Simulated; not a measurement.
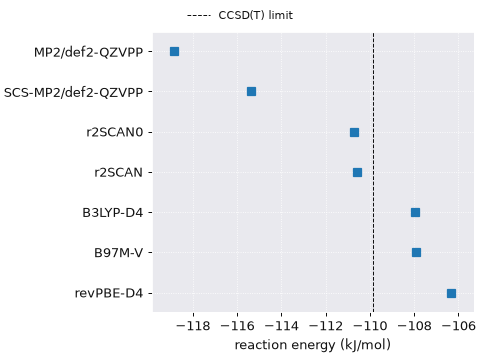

Electronic reaction energy of CH₇BSSi (CB[SiH2]S) → CH₇BSSi (CBS[SiH3]) (SMILES in brackets) at several levels (functionals in def2-TZVPP unless a basis is named), isolated molecules at PBE0-D4 triple-zeta geometries, minima by their frequencies, no zero-point or thermal terms. The line is frozen-core CCSD(T) at the basis limit (MP2 extrapolated from triple and quadruple zeta, plus CCSD(T) less MP2 in a smaller set). No dispersion term is added to r2SCAN0 and r2SCAN. The distance of MP2/def2-QZVPP and SCS-MP2/def2-QZVPP to the limit includes basis error.

### What do zero-point energy and temperature add?

Zero-point change 4.1 kJ/mol; at 298.15 K and 1 bar the CCSD(T) limit plus thermal terms gives an enthalpy of reaction of −106.9 and a free energy of −104.1 kJ/mol (harmonic PBE0-D4 modes, ideal gas).

### Which level comes closest to the line (CCSD(T) limit), and which misses most?

Closest r2SCAN (−110.6 kJ/mol), against −109.8 kJ/mol; farthest MP2/def2-QZVPP (−118.8 kJ/mol).

Note: one conformer of each flexible molecule.
